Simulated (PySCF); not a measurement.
**N2···NH3···NH3···NH3 (SMILES N#N.N.N.N): density, localisation and related maps**

Input file:

```
{"job": {"kind": "inter", "xc": "wB97M-D3(BJ)", "basis": "def2-SVPD", "pairs": false}, "charge": 0, "multiplicity": 1, "parts": [{"atoms": "0-1", "charge": 0, "multiplicity": 1}, {"atoms": "2-5", "charge": 0, "multiplicity": 1}, {"atoms": "6-9", "charge": 0, "multiplicity": 1}, {"atoms": "10-13", "charge": 0, "multiplicity": 1}]}
N     -0.084563    -0.572980    -0.317658
N     -1.083375    -0.489456     0.129455
N     -3.510654    -0.304195    -2.359232
H     -3.484935     0.544104    -1.800466
H     -3.665241    -1.070402    -1.709945
H     -2.577437    -0.431587    -2.762867
N      2.125171    -0.109512    -2.727680
H      2.030229    -0.643121    -1.868180
H      3.026074    -0.339191    -3.136551
H      2.154844     0.870625    -2.461597
N     -0.761939    -0.730846    -3.902333
H      0.206594    -0.531874    -3.636212
H     -0.794921    -1.689090    -4.239116
H     -0.988248    -0.140061    -4.697927
```

Run with:

```sh
OMP_NUM_THREADS=1 python cluster_run.py task.json out
```

Geometry: PBE0-D3(BJ)/def2-SVPD.

These are results of wB97M-D3(BJ)/def2-SVPD, SCF density, gas phase (PySCF 2.14.0), not measurements.

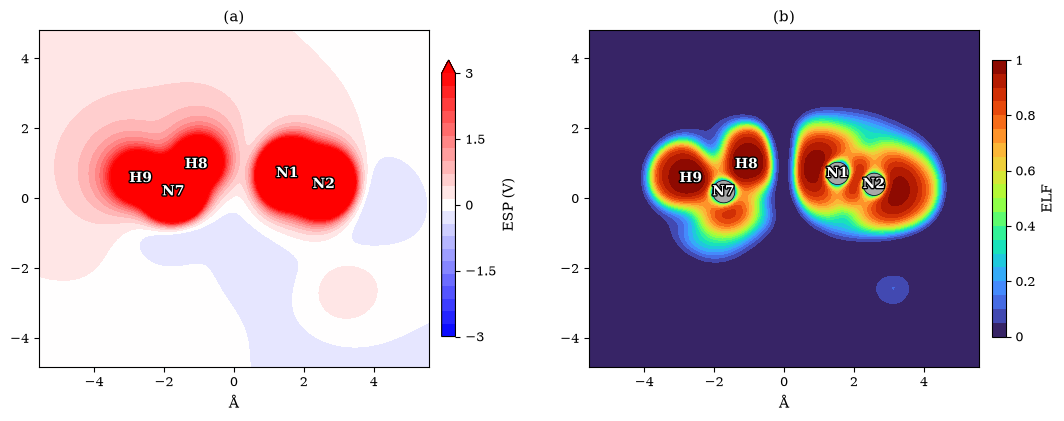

Figure 1. (a) electrostatic potential; (b) electron localisation function on the plane of atoms H8, N7 and H9. Grey discs cover the atomic cores in the ELF map.

What do the fields say about this system?

Answer. The section cuts through N and H sites. N–N (1.10 Å): the ELF peaks at about 0.90 between the atoms: a multiple bond. N–H (1.02 Å): the ELF climbs to about 1 towards the hydrogen, as it does in any bond to H (a covalent bond by its length). The ELF also peaks beside N2, away from the bonds: lone-pair regions. Outside the dense part of the complex the potential is most negative (−0.4 V) near N2.

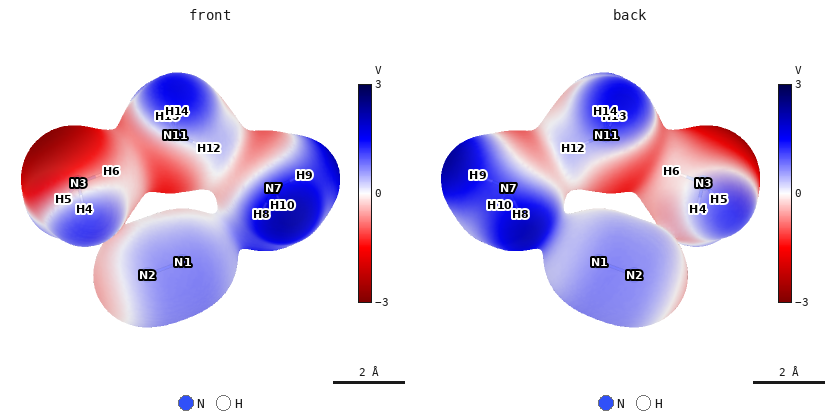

Figure 2. The molecular electrostatic potential painted on the density surface at 0.004 e/bohr³, seen from the front and from behind; red is negative and blue positive.

Where is the surface potential most negative and most positive?

Answer. The most negative region (about −2.8 V) lies over N3, the most positive (about +2.2 V) over H9 and H10. N3 is a likely acceptor of a hydrogen bond.

What dipole moment does the calculation give?

Answer. Its dipole moment is 4.33 D.

Timing: the PySCF run behind this (14 atoms in its input) took 54 s on one thread of Intel Xeon Platinum 8488C, with a peak memory of 0.65 GiB. The host was shared with other jobs, which can slow a run.
